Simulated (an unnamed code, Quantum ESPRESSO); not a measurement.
# Where does added charge sit? 12 sheets against an electrode

A charged slab and an electrode form a capacitor. How far does its effective gap ε₀/C fall short of the distance from the top atoms?

**Method.** Quantum ESPRESSO 7.5, ESM with bc3: vacuum below, a metal electrode at the cell's upper end. Ions are fixed where the unnamed code (PAW) or pw.x relaxed them, under PBE, with D3(BJ) for stacks. Runs without a † are unpolarised. C comes from the runs at the smallest and the largest positive charge, about 1.5 and 6×10¹³ e per cm² of the starting cell (electrons removed).

The runs side by side:

```tsv
system	level	top atoms to electrode (Å)	C (µF/cm²)	ε₀/C (Å)	shortfall (Å)	shift of the far face's level (eV)	PBE gap of the neutral sheet, from the relaxation run (eV)
honeycomb BeS, 1 layer	PBE, GBRV ultrasoft	7.00	1.51	5.87	1.13	+0.05	4.48
honeycomb BP, 2 layers, AB stacking	PBE, GBRV ultrasoft	6.87	1.54	5.74	1.13	+0.05	0.74
germanene, 2 layers, AB stacking	LDA, GBRV ultrasoft	5.20	2.17	4.08	1.12	+0.06	none
honeycomb BAs, 1 layer	PBE, GBRV ultrasoft	7.00	1.50	5.89	1.11	+0.17	0.76
honeycomb InP, 2 layers, AB stacking	PBE, GBRV ultrasoft	6.17	1.74	5.08	1.09	0.00	1.00
silicene, 1 layer	PBE, GBRV ultrasoft	5.00	2.26	3.92	1.08	+0.19	none
honeycomb GaN, 2 layers, AB stacking	LDA, GBRV ultrasoft	6.11	1.76	5.03	1.08	+0.04	1.68
honeycomb SiGe, 1 layer	PBEsol, GBRV ultrasoft	5.00	2.24	3.95	1.05	+0.19	none
blue phosphorene, 2 layers, AB stacking	PBE, GBRV ultrasoft	6.98	1.49	5.93	1.05	−0.10	1.21
germanene, 1 layer	PBE, GBRV ultrasoft	7.01	1.48	5.97	1.04	+0.18	none
puckered PAs, 1 layer	LDA, GBRV ultrasoft	5.01	2.22	3.99	1.02	+0.11	0.91
honeycomb GaP, 2 layers, AB stacking	LDA, GBRV ultrasoft	7.07	1.46	6.05	1.02	−0.01	1.35
```

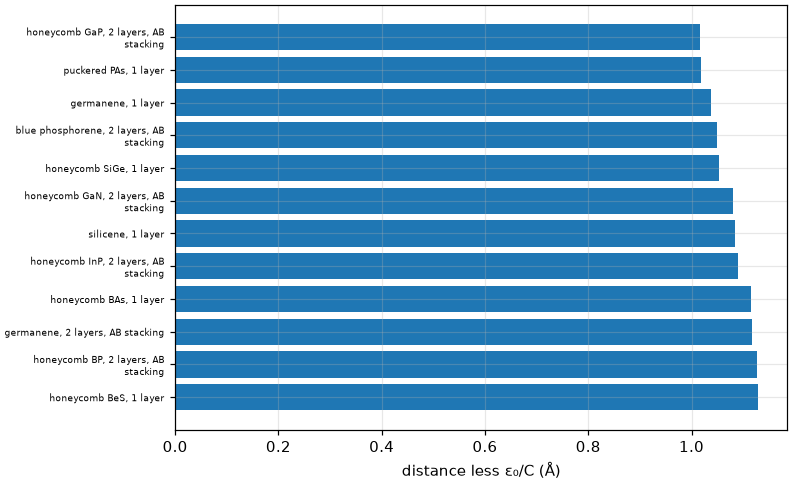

Shortfall of the effective gap.

**Reading.** The shortfall runs from 1.13 Å (honeycomb BeS, 1 layer) to 1.02 Å (honeycomb GaP, 2 layers, AB stacking). On 6 of 12 the far face's level moves by under 0.08 eV; in a sheet this can come from band filling and the drop across the sheet cancelling. On 5 the far level rises by over 0.08 eV as electrons leave, the Fermi level sinking through the slab's own states; that quantum capacitance in series shortens the shortfall. By hand, for the first row: C = (0.0622 − 0.0156) e / (10.334 Å² × 4.791 V) × 1602 = 1.51 µF/cm², and 8.854/1.51 = 5.87 Å.

Caveats: C was taken on the side of removed electrons; at zero charge the shortfall can differ. Many sheets are model structures, and meshes resolve small carrier pockets only roughly. Rows were grouped by the size of the shortfall, and levels differ between them. Of 226 systems run, those whose charged runs converged are listed in this or a sister table.

Measured cost of this study's runs, whether or not they are used above, on shared hosts:

| program | run | level | formula | atoms | k-mesh | cutoff | hardware | runs | wall time |
| --- | --- | --- | --- | --- | --- | --- | --- | --- | --- |
| unnamed code | cell relaxation | PBE | BeS | 2 | 12×12×1 | 420 eV | 2 threads of Arm Neoverse V2 | 1 | 5.2 s |
| unnamed code | cell relaxation | PBE-D3(BJ) | BP | 4 | 12×12×1 | 420 eV | 2 threads of AMD EPYC 9R45 (Zen 5) | 1 | 4.6 s |
| unnamed code | cell relaxation | PBE-D3(BJ) | various | 4 | 6×6×1 to 12×12×1 | 420 eV | 4 threads of Arm Neoverse V2 | 4 | 4.5 to 19 s each |
| unnamed code | cell relaxation | PBE | BAs | 2 | 12×12×1 | 420 eV | 4 threads of Arm Neoverse V1 | 1 | 3.9 s |
| unnamed code | cell relaxation | PBE | Si; SiGe; AsP | 2 to 4 | 8×8×1 to 12×12×1 | 420 eV | 4 threads of Arm Neoverse V2 | 3 | 1.9 to 24 s each |
| unnamed code | cell relaxation | PBE-D3(BJ) | GaN | 4 | 12×12×1 | 420 eV | 4 threads of Arm Neoverse N1 | 1 | 20 s |
| unnamed code | cell relaxation | PBE | Ge | 2 | 12×12×1 | 420 eV | 8 threads of Arm Neoverse V2 | 1 | 3 s |

[Logs are printed without paths, hosts, clocks, repeated set-up lines and the standing remarks that a program may print on its own settings, such as how far it seeks lower states.]
